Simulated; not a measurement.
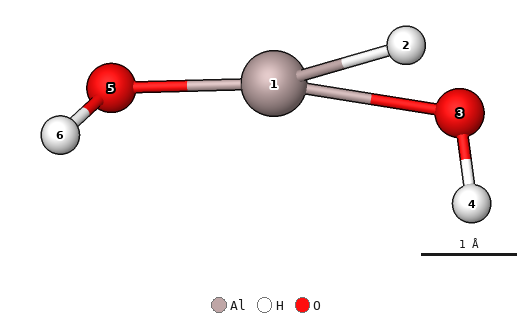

Fig. 1: The starting structure (ball-and-stick view, seen at a tilt; atoms are numbered from 1 in the order of the input). Sticks mark near contacts. Bond lengths as drawn: Al–H 1.76 Å, Al–O 1.78 to 1.98 Å and H–O 1.01 Å.

# Geometry relaxation of AlH3O2

- system: AlH3O2
- method: RHF/def2-SVPD

The input holds or restrains some coordinates. It belongs to a series of runs on one base structure; here: pulled along the bonds that form and break, towards end A. Figures and captions count atoms from 1; the log counts them from 0 in places.

The input
```yaml
crystal:
  periodic: [false, false, false]
  atoms:
    - { symbol: Al, position_ang: [0.0, 0.0, 0.0] }
    - { symbol: H, position_ang: [1.0658, 0.0, 1.4006] }
    - { symbol: O, position_ang: [1.9504, 0.0, 0.3409] }
    - { symbol: H, position_ang: [2.2503, -0.9519, 0.186] }
    - { symbol: O, position_ang: [-1.5415, 0.0, -0.89] }
    - { symbol: H, position_ang: [-2.0512, -0.8467, -0.6815] }
basis:
  gaussian: { orbitals: def2-SVPD }
hamiltonian:
  xc: hf
relax:
  f_tol: 0.15
  max_steps: 25
  restrain:
    - { distance: [1, 2], at: 2.21, k: 30.0 }
    - { distance: [0, 1], at: 1.56, k: 30.0 }
    - { distance: [0, 2], at: 1.78, k: 30.0 }
```

Hardware: 1 thread of Intel Xeon (Granite Rapids), 32 GiB of memory available, shared host.

Command:
```bash
dft run input.yaml --threads 1 --pin off --max-ram 2048MiB --backend cpu --events-out ev --progress --plain --runs-dir out
```

What the program printed
```
The last accepted step is kept in [file] (removed where the run ends without a failure and the disk answers)
Engine: dft, x86_64-unknown-linux-gnu
Functional definition: HF
  exchange = exact_x
  correlation = 0
935 factors; integrals over basis functions are off by at most 4.0e-4 eV
mean field evaluation 1: about -10692.6828 eV, gradient 5.1e1 eV
mean field evaluation 2: about -10692.6830 eV, gradient 5.1e1 eV
mean field evaluation 4: about -10697.6628 eV, gradient 2.8e0 eV
mean field evaluation 8: about -10697.7103 eV, gradient 9.8e-2 eV
mean field -10697.71042271 eV, -393.1336068659 hartree, gradient 1.8e-5 eV, S^2 0.000000; 0 other end points of the search recorded, 0 dependent functions left out
the calculation of the forces begins
reference -10697.71042271 eV, -393.1336068659 hartree; 16, 16 occupied and 78, 78 virtual orbitals, 935 factors
relax step   1: F+E_penalty+E_count = -10697.71042271 eV  Δ(F+E_penalty+E_count) = +0.000e0 eV  max|allowed force component| = 2.812e0 eV/Å  E_restraint = 11.52357352 eV  max|allowed force component, restraints' pulls added| = 2.173e1 eV/Å  Δτ_max = 0.0000 Å  (33 SCF iters, accepted)
  distance H 1 - O 2 = 1.3804 Å
  distance Al 0 - H 1 = 1.7600 Å
  distance Al 0 - O 2 = 1.9800 Å
these checks for a lower state are left out or cut short: starts, cluster_reference, orbital_swaps, neighbouring_geometries, increment
935 factors; integrals over basis functions are off by at most 3.8e-4 eV
mean field evaluation 16: about -10698.9251 eV, gradient 3.5e-2 eV
mean field -10698.92510408 eV, -393.1782455830 hartree, gradient 7.1e-5 eV, S^2 0.000000; 0 other end points of the search recorded, 0 dependent functions left out
the calculation of the forces begins
reference -10698.92510408 eV, -393.1782455830 hartree; 16, 16 occupied and 78, 78 virtual orbitals, 935 factors
relax step   2: F+E_penalty+E_count = -10698.92510408 eV  Δ(F+E_penalty+E_count) = -1.215e0 eV  max|allowed force component| = 3.019e0 eV/Å  E_restraint = 4.10265363 eV  max|allowed force component, restraints' pulls added| = 1.463e1 eV/Å  Δτ_max = 0.1949 Å  (30 SCF iters, accepted)
  distance H 1 - O 2 = 1.7226 Å
  distance Al 0 - H 1 = 1.6745 Å
  distance Al 0 - O 2 = 1.9313 Å
these checks for a lower state are left out or cut short: starts, cluster_reference, orbital_swaps, neighbouring_geometries, increment
935 factors; integrals over basis functions are off by at most 3.6e-4 eV
mean field -10700.29692037 eV, -393.2286589020 hartree, gradient 1.5e-5 eV, S^2 0.000000; 0 other end points of the search recorded, 0 dependent functions left out
the calculation of the forces begins
reference -10700.29692037 eV, -393.2286589020 hartree; 16, 16 occupied and 78, 78 virtual orbitals, 935 factors
relax step   3: F+E_penalty+E_count = -10700.29692037 eV  Δ(F+E_penalty+E_count) = -1.372e0 eV  max|allowed force component| = 2.417e0 eV/Å  E_restraint = 0.57193232 eV  max|allowed force component, restraints' pulls added| = 6.165e0 eV/Å  Δτ_max = 0.1949 Å  (29 SCF iters, accepted)
  distance H 1 - O 2 = 2.0459 Å
  distance Al 0 - H 1 = 1.6236 Å
  distance Al 0 - O 2 = 1.8645 Å
these checks for a lower state are left out or cut short: starts, cluster_reference, orbital_swaps, neighbouring_geometries, increment
935 factors; integrals over basis functions are off by at most 4.8e-4 eV
mean field -10701.56532354 eV, -393.2752718585 hartree, gradient 1.1e-5 eV, S^2 0.000000; 0 other end points of the search recorded, 0 dependent functions left out
the calculation of the forces begins
reference -10701.56532354 eV, -393.2752718585 hartree; 16, 16 occupied and 78, 78 virtual orbitals, 935 factors
relax step   4: F+E_penalty+E_count = -10701.56532354 eV  Δ(F+E_penalty+E_count) = -1.268e0 eV  max|allowed force component| = 1.587e0 eV/Å  E_restraint = 0.04546796 eV  max|allowed force component, restraints' pulls added| = 1.515e0 eV/Å  Δτ_max = 0.1952 Å  (27 SCF iters, accepted)
  distance H 1 - O 2 = 2.2629 Å
  distance Al 0 - H 1 = 1.5672 Å
  distance Al 0 - O 2 = 1.7666 Å
these checks for a lower state are left out or cut short: starts, cluster_reference, orbital_swaps, neighbouring_geometries, increment
935 factors; integrals over basis functions are off by at most 5.1e-4 eV
mean field evaluation 32: about -10701.7920 eV, gradient 4.9e-1 eV
mean field -10701.79366148 eV, -393.2836631230 hartree, gradient 7.4e-6 eV, S^2 0.000000; 0 other end points of the search recorded, 0 dependent functions left out
the calculation of the forces begins
reference -10701.79366148 eV, -393.2836631230 hartree; 16, 16 occupied and 78, 78 virtual orbitals, 935 factors
relax step   5: F+E_penalty+E_count = -10701.79366148 eV  Δ(F+E_penalty+E_count) = -2.283e-1 eV  max|allowed force component| = 1.575e0 eV/Å  E_restraint = 0.08407824 eV  max|allowed force component, restraints' pulls added| = 1.074e0 eV/Å  Δτ_max = 0.1999 Å  (28 SCF iters, accepted)
  distance H 1 - O 2 = 2.2731 Å
  distance Al 0 - H 1 = 1.5418 Å
  distance Al 0 - O 2 = 1.7440 Å
these checks for a lower state are left out or cut short: starts, cluster_reference, orbital_swaps, neighbouring_geometries, increment
935 factors; integrals over basis functions are off by at most 5.2e-4 eV
mean field -10702.00203991 eV, -393.2913208892 hartree, gradient 7.7e-6 eV, S^2 0.000000; 0 other end points of the search recorded, 0 dependent functions left out
the calculation of the forces begins
reference -10702.00203991 eV, -393.2913208892 hartree; 16, 16 occupied and 78, 78 virtual orbitals, 935 factors
relax step   6: F+E_penalty+E_count = -10702.00203991 eV  Δ(F+E_penalty+E_count) = -2.084e-1 eV  max|allowed force component| = 1.643e0 eV/Å  E_restraint = 0.13339953 eV  max|allowed force component, restraints' pulls added| = 3.794e-1 eV/Å  Δτ_max = 0.1998 Å  (27 SCF iters, accepted)
  distance H 1 - O 2 = 2.2843 Å
  distance Al 0 - H 1 = 1.5344 Å
  distance Al 0 - O 2 = 1.7279 Å
these checks for a lower state are left out or cut short: starts, cluster_reference, orbital_swaps, neighbouring_geometries, increment
935 factors; integrals over basis functions are off by at most 5.1e-4 eV
mean field -10702.08445561 eV, -393.2943496102 hartree, gradient 6.5e-6 eV, S^2 0.000000; 0 other end points of the search recorded, 0 dependent functions left out
the calculation of the forces begins
reference -10702.08445561 eV, -393.2943496102 hartree; 16, 16 occupied and 78, 78 virtual orbitals, 935 factors
relax step   7: F+E_penalty+E_count = -10702.08445561 eV  Δ(F+E_penalty+E_count) = -8.242e-2 eV  max|allowed force component| = 1.862e0 eV/Å  E_restraint = 0.14473261 eV  max|allowed force component, restraints' pulls added| = 3.006e-1 eV/Å  Δτ_max = 0.2000 Å  (27 SCF iters, accepted)
  distance H 1 - O 2 = 2.2851 Å
  distance Al 0 - H 1 = 1.5356 Å
  distance Al 0 - O 2 = 1.7216 Å
these checks for a lower state are left out or cut short: starts, cluster_reference, orbital_swaps, neighbouring_geometries, increment
935 factors; integrals over basis functions are off by at most 5.0e-4 eV
mean field -10702.08844798 eV, -393.2944963271 hartree, gradient 9.9e-6 eV, S^2 0.000000; 0 other end points of the search recorded, 0 dependent functions left out
the calculation of the forces begins
reference -10702.08844798 eV, -393.2944963271 hartree; 16, 16 occupied and 78, 78 virtual orbitals, 935 factors
relax step   8: F+E_penalty+E_count = -10702.08844798 eV  Δ(F+E_penalty+E_count) = -3.992e-3 eV  max|allowed force component| = 1.752e0 eV/Å  E_restraint = 0.13813940 eV  max|allowed force component, restraints' pulls added| = 1.118e-1 eV/Å  Δτ_max = 0.0818 Å  (27 SCF iters, accepted)
  distance H 1 - O 2 = 2.2845 Å
  distance Al 0 - H 1 = 1.5382 Å
  distance Al 0 - O 2 = 1.7236 Å
935 factors; integrals over basis functions are off by at most 5.0e-4 eV
mean field evaluation 64: about -10702.0884 eV, gradient 2.1e-3 eV
```

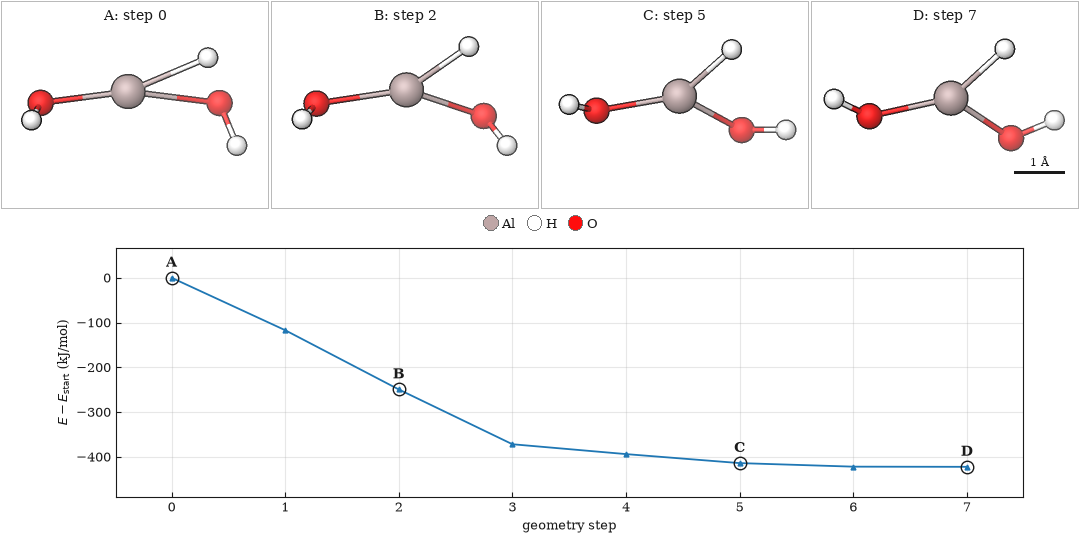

Fig. 2: Frames of the restrained relaxation (ball-and-stick view, seen at a tilt) above the curves, on which the letters mark them (the first geometry is step 0 here and step 1 in the log).

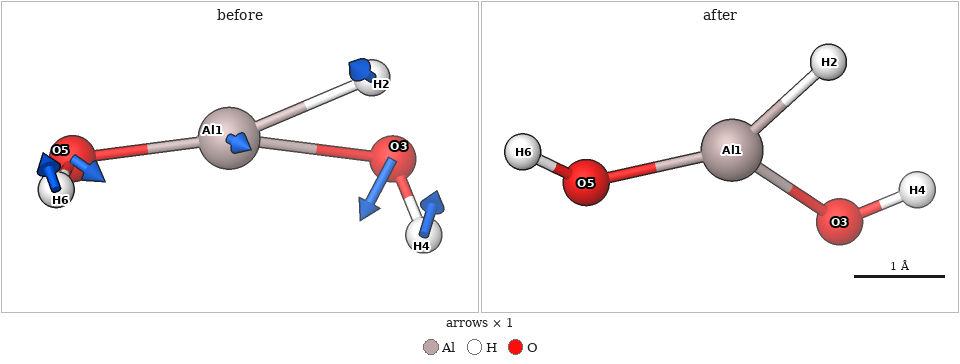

Fig. 3: Before (left) and after (right) the restrained relaxation, at one scale (ball-and-stick view, seen at a tilt). The blue arrows give the displacements, at true length. The largest move after the best rigid fit is that of O3, 0.80 Å. Largest moves by element: O 0.80 Å, H 0.66 Å, Al 0.35 Å. Distances before and after: Al1–O3 1.980 → 1.724 Å, Al1–H2 1.760 → 1.538 Å, Al1–O5 1.780 → 1.678 Å, O3–H4 1.010 → 0.941 Å. Among the angles that change: H2–Al1–O3 42.8° → 88.7°, O3–Al1–O5 159.9° → 128.8°, Al1–O5–H6 109.5° → 134.9°. The energy falls by 422.4 kJ/mol in 7 geometry steps. Largest force component: 2.8 eV/Å at the start, 1.8 eV/Å at the end. (Atoms are counted from 1 in the order of the input.)

```
mean field -10702.08844798 eV, -393.2944963271 hartree, gradient 9.9e-6 eV, S^2 0.000000; 1 other end points of the search recorded, 0 dependent functions left out
the calculation of the forces begins
reference -10702.08844798 eV, -393.2944963271 hartree; 16, 16 occupied and 78, 78 virtual orbitals, 935 factors
Total energy: -10702.08844798 eV, -393.2944963271 hartree
Atom 0 at     0.156927    -0.280977     0.151375 Å, force     1.752415    -0.058830     0.138825 eV/Å
Atom 1 at     0.618546    -0.174487     1.614805 Å, force    -1.365373     0.159241     1.259982 eV/Å
Atom 2 at     1.810834    -0.384975    -0.322502 Å, force    -0.419376    -0.100108    -1.422126 eV/Å
Atom 3 at     2.444809    -0.347338     0.371362 Å, force    -0.007580    -0.000488    -0.013442 eV/Å
Atom 4 at    -1.217272    -0.309822    -0.811448 Å, force     0.111814    -0.010252     0.037221 eV/Å
Atom 5 at    -2.140045    -0.301001    -0.647592 Å, force    -0.071899     0.010437    -0.000461 eV/Å
Dipole moment:    -0.461231     0.031423     0.312644 e Å
```

Trajectory as extended XYZ (Å, eV, eV/Å), 8 frames, from step=1 to step=8
```
6
Properties=species:S:1:pos:R:3:forces:R:3 step=1 energy=-10697.71042
Al    0.0000    0.0000    0.0000   -0.4234   0.4049   1.0570
H     1.0658    0.0000    1.4006   -0.4226  -0.0989  -0.2048
O     1.9504    0.0000    0.3409   -0.4507  -2.5578  -1.5868
H     2.2503   -0.9519    0.1860   -0.3103   2.4123   0.5484
O    -1.5415    0.0000   -0.8900    0.3491  -2.8119   0.9608
H    -2.0512   -0.8467   -0.6815    1.2580   2.6515  -0.7746
6
Properties=species:S:1:pos:R:3:forces:R:3 step=2 energy=-10698.92510
Al    0.0583    0.0035    0.0553    1.5992   0.2120   1.2362
H     0.8999    0.0024    1.5029   -2.9611   0.0855   0.9950
O     1.9864   -0.0080    0.1662   -0.9263  -1.9482  -3.0194
H     2.2615   -0.9503    0.1834   -0.0543   1.7259  -0.1199
O    -1.4955   -0.0237   -0.8666    1.4951  -1.7562   1.3834
H    -2.0368   -0.8225   -0.6852    0.8475   1.6810  -0.4753
6
Properties=species:S:1:pos:R:3:forces:R:3 step=3 energy=-10700.29692
Al    0.1409    0.0024    0.0966    1.1952   0.0153   0.4691
H     0.7355    0.0098    1.6074   -2.4166   0.0562   0.5634
O     2.0027   -0.0306    0.0017   -1.9015  -0.7838  -2.2379
H     2.2644   -0.9346    0.1730    0.2558   0.6354  -0.1094
O    -1.4447   -0.0403   -0.8334    2.0763  -1.1699   1.5651
H    -2.0250   -0.8053   -0.6892    0.7908   1.2467  -0.2503
6
Properties=species:S:1:pos:R:3:forces:R:3 step=4 energy=-10701.56532
Al    0.1709   -0.0416    0.1493    1.1413   0.3123   0.1844
H     0.5775    0.0223    1.6615   -1.5874  -0.0465   0.7383
O     1.9089   -0.0631   -0.1664   -0.7030  -1.5701  -1.0807
H     2.2643   -0.9039    0.1615   -0.0823   1.3548  -0.4433
O    -1.3066   -0.0626   -0.7763    1.4667  -0.1174   0.6819
H    -1.9412   -0.7497   -0.6736   -0.2353   0.0669  -0.0805
6
Properties=species:S:1:pos:R:3:forces:R:3 step=5 energy=-10701.79366
Al    0.1721   -0.1541    0.1102    1.5754   0.5835   0.3537
H     0.5297   -0.0366    1.6053   -1.4292  -0.1864   1.1122
O     1.8841   -0.1073   -0.2188   -0.2032  -1.1617  -1.0742
H     2.3816   -0.7757    0.2604   -0.3278   0.9319  -0.4681
O    -1.2623   -0.1005   -0.8080   -0.1033  -0.7555   0.3589
H    -2.0315   -0.6244   -0.5931    0.4881   0.5882  -0.2826
6
Properties=species:S:1:pos:R:3:forces:R:3 step=6 energy=-10702.00204
Al    0.1682   -0.1754    0.1065    1.6434   0.0188   0.3023
H     0.5514   -0.1101    1.5909   -1.3666   0.0088   1.2486
O     1.8506   -0.2225   -0.2846   -0.1632  -0.4123  -1.2576
H     2.4428   -0.6079    0.3500   -0.3226   0.3794  -0.2930
O    -1.2421   -0.1788   -0.8248   -0.0795  -0.2306   0.1584
H    -2.0972   -0.5039   -0.5820    0.2885   0.2359  -0.1586
6
Properties=species:S:1:pos:R:3:forces:R:3 step=7 energy=-10702.08446
Al    0.1573   -0.2539    0.1297    1.8623  -0.0230   0.2495
H     0.5913   -0.1601    1.5996   -1.3632   0.1193   1.2839
O     1.8163   -0.3509   -0.3199   -0.1805  -0.1525  -1.2704
H     2.4474   -0.4104    0.3809   -0.2023   0.0679  -0.2042
O    -1.2161   -0.2577   -0.8338   -0.2362  -0.0797   0.0559
H    -2.1224   -0.3655   -0.6006    0.1200   0.0680  -0.1147
6
Properties=species:S:1:pos:R:3:forces:R:3 step=8 energy=-10702.08845
Al    0.1569   -0.2810    0.1514    1.7524  -0.0588   0.1388
H     0.6185   -0.1745    1.6148   -1.3654   0.1592   1.2600
O     1.8108   -0.3850   -0.3225   -0.4194  -0.1001  -1.4221
H     2.4448   -0.3473    0.3714   -0.0076  -0.0005  -0.0134
O    -1.2173   -0.3098   -0.8114    0.1118  -0.0103   0.0372
H    -2.1400   -0.3010   -0.6476   -0.0719   0.0104  -0.0005
```

Key numbers

| quantity | value |
| --- | --- |
| outcome | converged under the restraints of the input |
| total energy | −10702.0884 eV |
| mean-field energy | −10702.0884 eV |
| largest force (length of the vector) at the end, held atoms and coordinates included | 1.865 eV/Å |
| wall time | 6.8 s |
| peak memory | 0.17 GiB |
